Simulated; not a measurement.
System: atomic curium (Cm), configuration [Rn] 5f7 6d1 7s2 (high spin). It is put inside a hard spherical wall of varying radius. Level of theory: scalar-relativistic Kohn-Sham, PBE, spin-polarised, spherical densities, finite nucleus. Computed with the in-house radial solver. Wanted, and plotted below: the pressure on the wall (left axis) and the energy above the free species (right axis).

The pressure grows from 0.047 GPa at 10 bohr through 31 GPa at 5 bohr to 310000 GPa at 1.5 bohr, and the energy above the free species from 0.0547 eV through 8.36 eV to 2884 eV. The pressure is −dE/dV with V = 4πR³/3.

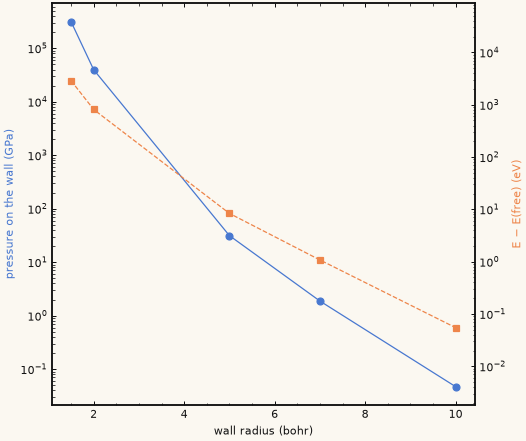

Run times: 7 timed runs behind this took 0.29 to 0.36 s of wall time each (median 0.33 s), on one thread (processor not recorded).
